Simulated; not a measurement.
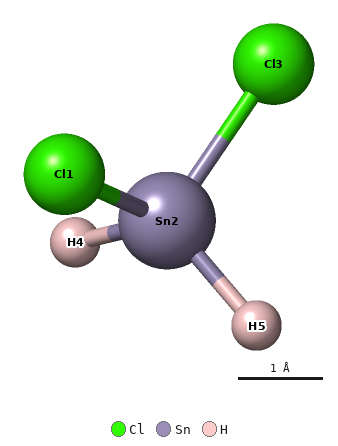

Figure 1. The structure as given in the input (ball-and-stick view, seen at a tilt; atoms are numbered from 1 in the order of the input). Sticks mark near contacts. Bond lengths as drawn: Cl–Sn 2.32 Å and H–Sn 1.70 Å.

# SnH2Cl2: one change and its effect

System: SnH2Cl2, SMILES [Cl][SnH2][Cl].
Method of the first run: RKS PBE0-D4/def2-TZVPP.

The geometry comes from this level: PBE0-D4/def2-TZVP. Text and figures count atoms from 1; the logs count them from 0 in places.

Input, the first run:
```yaml
crystal:
  periodic: [false, false, false]
  atoms:
    - {symbol: Cl, position_ang: [-1.795273, -0.326183, 1.206485]}
    - {symbol: Sn, position_ang: [0.192391, -0.102919, 0.038596]}
    - {symbol: Cl, position_ang: [-0.250419, 1.295513, -1.753868]}
    - {symbol: H, position_ang: [0.602165, -1.626263, -0.582063]}
    - {symbol: H, position_ang: [1.301036, 0.686252, 1.049448]}
basis:
  gaussian: {orbitals: def2-TZVPP}
hamiltonian: {xc: pbe0, dispersion: d4}
output: {orbitals: {seedname: orbitals}}
```

Hardware: 2 CPU threads, shared host.

Output (the first run):
```
Functional definition: PBE0
  parameter a = 0.25
  parameter kappa = 0.804
  parameter beta = 0.06672455060314922
  exchange = (1 - a)*pbe_x(kappa = kappa, mu = beta*pi^2/3) + a*exact_x
  correlation = pbe_c(beta = beta)
1229 factors; their error is unknown
mean field evaluation 1: about -30903.2031 eV, gradient 2.0e1 eV
mean field evaluation 2: about -30902.9849 eV, gradient 2.3e1 eV
mean field evaluation 4: about -30904.0814 eV, gradient 7.9e-1 eV
mean field evaluation 8: about -30904.2235 eV, gradient 2.5e-1 eV
mean field evaluation 16: about -30904.2235 eV, gradient 9.7e-6 eV
mean field -30904.22352824 eV, -1135.7092670277 hartree, gradient 9.7e-6 eV, S^2 0.000000; 0 other end points of the search recorded, 0 dependent functions left out
reference -30904.22355891 eV, -1135.7092681548 hartree; 29, 29 occupied and 133, 133 virtual orbitals, 1229 factors
Total energy: -30904.33377766 eV, -1135.7133186192 hartree
```

For the second run the input was changed thus:
```diff
-  gaussian: {orbitals: def2-TZVPP}
+  gaussian: {orbitals: "def2-QZVPP.json"}
```

Predict how the results change.

The total energy of the second run is 18.6 kcal/mol lower, which measures the change of settings and not a stability. The LUMO goes from −1.37 to −1.45 eV. The basis functions go from 162 to 282.

Output (the second run):
```
Functional definition: PBE0
  parameter a = 0.25
  parameter kappa = 0.804
  parameter beta = 0.06672455060314922
  exchange = (1 - a)*pbe_x(kappa = kappa, mu = beta*pi^2/3) + a*exact_x
  correlation = pbe_c(beta = beta)
1321 factors; their error is unknown
mean field evaluation 1: about -30904.0545 eV, gradient 2.0e1 eV
mean field evaluation 2: about -30903.8857 eV, gradient 2.3e1 eV
mean field evaluation 4: about -30904.9313 eV, gradient 9.0e-1 eV
mean field evaluation 8: about -30905.0285 eV, gradient 2.8e-1 eV
mean field evaluation 16: about -30905.0285 eV, gradient 4.0e-5 eV
mean field -30905.02852924 eV, -1135.7388502690 hartree, gradient 4.0e-5 eV, S^2 0.000000; 0 other end points of the search recorded, 0 dependent functions left out
reference -30905.02856105 eV, -1135.7388514377 hartree; 29, 29 occupied and 253, 253 virtual orbitals, 1321 factors
Total energy: -30905.13877980 eV, -1135.7429019021 hartree
```

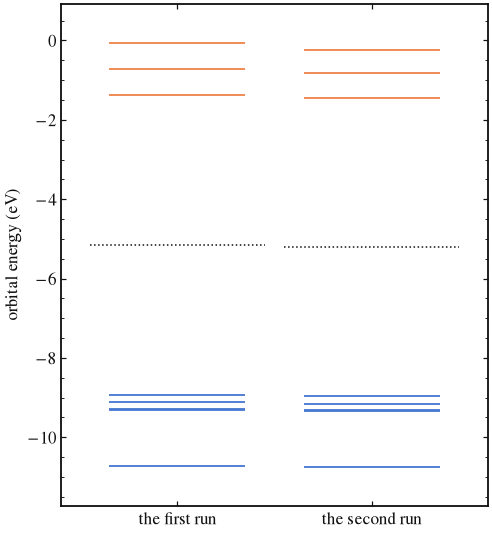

Figure 2. The five highest filled and three lowest empty orbital energies of the two runs; the dotted lines part filled from empty levels. The HOMO–LUMO gap is 7.57 eV in the first run and 7.51 eV in the second run.

The two runs side by side:

| quantity | the first run | the second run |
| --- | --- | --- |
| outcome | converged | converged |
| total energy (hartree) | −1135.713319 | −1135.742902 |
| HOMO (eV) | −8.94 | −8.96 |
| LUMO (eV) | −1.37 | −1.45 |
| basis functions | 162 | 282 |
| wall time (shared host) | 2.1 s | 5.5 s |
